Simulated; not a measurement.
## Run report: CH$_{6}$ClSi (charge −1), single-point calculation

- system: CH$_{6}$ClSi, charge −1
- method: revPBE0/def2-TZVP, RKS, dispersion D3(BJ)

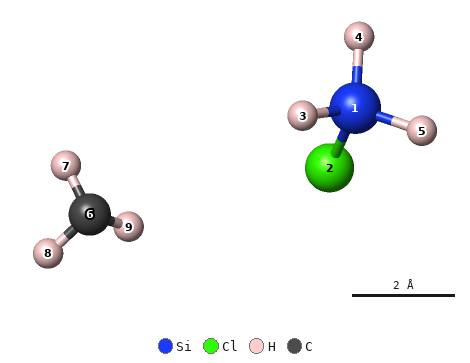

*The structure (ball-and-stick view, seen at a tilt; atoms are numbered from 1 in the order of the input).*

Bond lengths as drawn: Cl–Si 2.05 Å, C–H 1.15 Å and H–Si 1.48 Å.

### Input file
```yaml
basis:
  gaussian:
    orbitals: def2-TZVP
crystal:
  periodic: [false, false, false]
  atoms:
    - {symbol: Si, position_ang: [-0.121980, 0.033300, -0.022600]}
    - {symbol: Cl, position_ang: [1.828320, -0.498800, 0.338200]}
    - {symbol: H, position_ang: [-0.960880, -0.473600, 1.087400]}
    - {symbol: H, position_ang: [-0.544680, -0.571000, -1.306600]}
    - {symbol: H, position_ang: [-0.200780, 1.510100, -0.096400]}
    - {symbol: C, position_ang: [-1.896320, -2.696850, 5.593150]}
    - {symbol: H, position_ang: [-2.150450, -3.594270, 4.926760]}
    - {symbol: H, position_ang: [-1.334650, -3.198400, 6.457990]}
    - {symbol: H, position_ang: [-1.038920, -2.207940, 5.009990]}
total_charge: -1
hamiltonian:
  xc: {name: revPBE0}
  dispersion: d3bj
```

Hardware: 1 thread of Intel Xeon @ 2.50GHz (Skylake/Cascade Lake), 189 GiB of memory available, shared host.

Command:
```bash
dft run in.yaml --threads 1 --pin off --max-ram 2610MiB --events-out events.jsonl --progress --plain --runs-dir runs
```

### What the program printed
```
Functional definition: revPBE0
  name "revPBE0"
  parameter a = 0.25
  parameter kappa = 1.245
  parameter beta = 0.06672455060314922
  exchange = (1 - a)*pbe_x(kappa = kappa, mu = beta*pi^2/3) + a*exact_x
  correlation = pbe_c(beta = beta)
980 factors; their error is unknown
mean field evaluation 1: about -21525.5581 eV, gradient 4.4e1 eV
mean field evaluation 2: about -21489.6960 eV, gradient 8.1e1 eV
mean field evaluation 4: about -21530.7019 eV, gradient 9.6e0 eV
mean field evaluation 8: about -21531.0028 eV, gradient 3.8e-1 eV
mean field evaluation 16: about -21531.0720 eV, gradient 1.1e-4 eV
mean field -21531.07199722 eV, -791.2523016129 hartree, gradient 9.0e-6 eV, S^2 0.000000; 0 other end points of the search recorded, 0 dependent functions left out
reference -21531.07204392 eV, -791.2523033293 hartree; 22, 22 occupied and 119, 119 virtual orbitals, 980 factors
Total energy: -21531.31189016 eV, -791.2611175158 hartree
```

### Key numbers

```tsv
quantity	value
outcome	converged
total energy	−791.261118 hartree
SCF energy	−791.252303 hartree
dispersion energy	−0.008814 hartree
basis functions	141
SCF solution under orbital rotations	stable
wall time	5.4 s
peak memory	0.23 GiB
```
